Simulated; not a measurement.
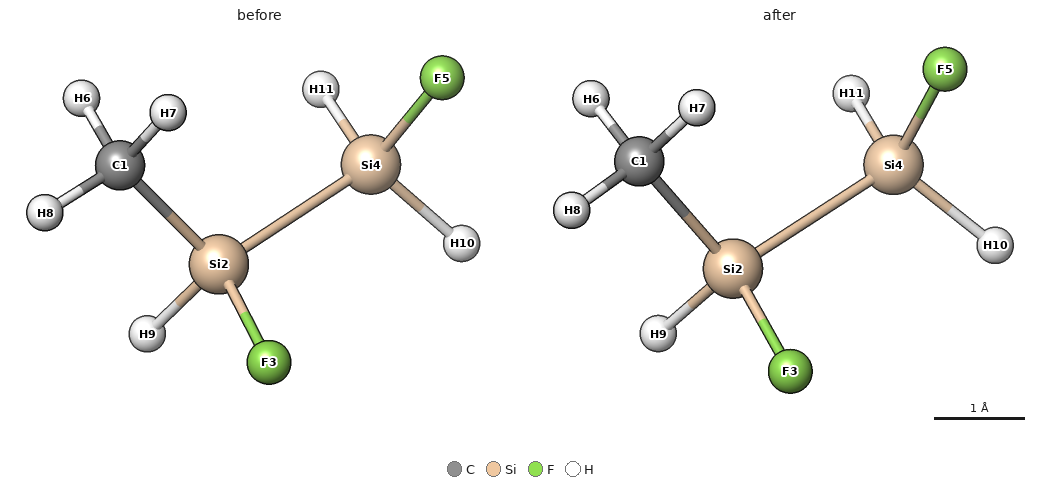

The structure of CH₆F₂Si₂ (coarse preliminary run) before (left) and after (right) a relaxation, at one scale.

Style: ball-and-stick. Shown at a tilt.

The start comes from a force field.

Computed with RKS PBE-D4/def2-SVP. Settings: force threshold 0.03 eV/Å; at most 200 steps.

Question: What changed between the two?

Answer: H10 moves most after the best rigid fit: 0.23 Å. By element the largest moves are H 0.23 Å, F 0.21 Å, Si 0.09 Å, C 0.07 Å. Among the contacts that change: Si2–Si4 2.271 → 2.357 Å, C1–Si2 1.803 → 1.877 Å, Si4–H10 1.478 → 1.505 Å, Si2–H9 1.489 → 1.508 Å. Bond angles that change, for instance: F3–Si2–Si4 111.9° → 107.9°, Si2–Si4–F5 110.3° → 106.6°, C1–Si2–F3 106.1° → 109.2°. The energy falls by 14.2 kJ/mol in 8 geometry steps. The largest force component goes from 1.5 to 0.029 eV/Å.

Run time: the run behind this (11 atoms in its input) took 5.5 s (wall time) on 4 threads of Intel Xeon 6975P-C. The command was `dft run in.yaml --threads 4 --pin off --events-out ev --progress --plain --max-ram 10444MiB`. The host was shared, and the program was a development build.
